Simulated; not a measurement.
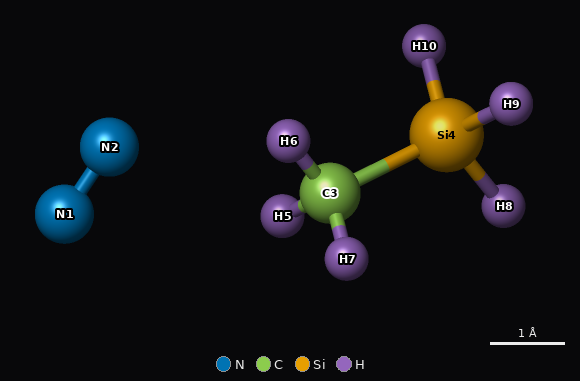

This is the input geometry for a relaxation of CH6N2Si. The picture is a ball-and-stick view, seen at a tilt.

The calculation used RKS PBE0-D4/def2-TZVP.

Input
```yaml
crystal:
  periodic: [false, false, false]
  atoms:
    - {symbol: N, position_ang: [-0.487251, -0.544233, -3.961422]}
    - {symbol: N, position_ang: [0.187254, 0.203706, -3.490781]}
    - {symbol: C, position_ang: [-0.309188, -0.216010, 0.032432]}
    - {symbol: Si, position_ang: [0.347495, 0.273683, 1.736225]}
    - {symbol: H, position_ang: [-0.180055, -1.303116, -0.142890]}
    - {symbol: H, position_ang: [0.230524, 0.327963, -0.768197]}
    - {symbol: H, position_ang: [-1.388474, 0.021058, -0.057540]}
    - {symbol: H, position_ang: [-0.386728, -0.463882, 2.825264]}
    - {symbol: H, position_ang: [0.172920, 1.751308, 1.970541]}
    - {symbol: H, position_ang: [1.813502, -0.050678, 1.856268]}
basis:
  gaussian: {orbitals: def2-TZVP}
hamiltonian: {xc: pbe0, dispersion: d4}
relax: {f_tol: 0.005, max_steps: 200}
```

Command:
```bash
dft run in.yaml --threads 4 --pin off --events-out ev --progress --plain --max-ram 9574MiB
```

Question: What does the optimiser find from here?

Answer: After 29 accepted moves (35 points after the start) the energy has fallen by 6.65 kJ/mol. The largest force component goes from 2.2 to 0.0033 eV/Å. The line search rejected the trial steps at points 8, 10, 16, 18, 20, 25 of the run, counted from 0. N1 moves most after the best rigid fit: 0.53 Å. Largest moves by element: N 0.53 Å, H 0.49 Å, C 0.33 Å, Si 0.11 Å. Among the contacts that change: N1–N2 1.112 → 1.089 Å, C3–Si4 1.890 → 1.871 Å, Si4–H10 1.506 → 1.488 Å, C3–H5 1.109 → 1.092 Å.

Final geometry:

```xyz
10

N    -0.8374   -0.8271   -3.6740
N    -0.1246   -0.0056   -3.7377
C    -0.0517   -0.0213   -0.0375
Si    0.2743    0.2164    1.7893
H     0.1228   -1.0589   -0.3304
H     0.6044    0.6156   -0.6348
H    -1.0857    0.2312   -0.2828
H    -0.6208   -0.6524    2.6006
H     0.0353    1.6305    2.1863
H     1.6834   -0.1285    2.1209
```

After the run, drawn alike:

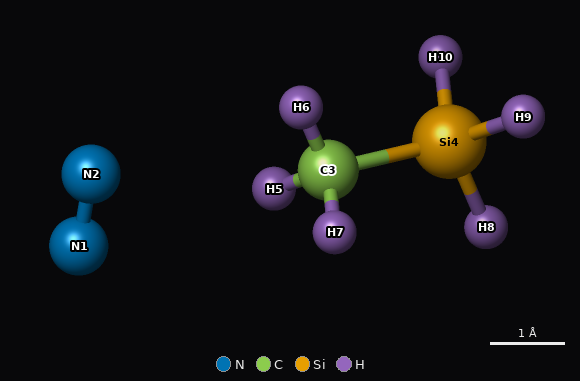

Limits of the set-up: the start holds two separate molecules, 2.7 Å apart at their closest, whose relative position is a soft coordinate.

The PBE0-D4/def2-TZVP relaxation behind this (10 atoms in its input) took 55 s of wall time on 4 threads of Arm Neoverse V1. The host was shared with other jobs. The program was a development build.
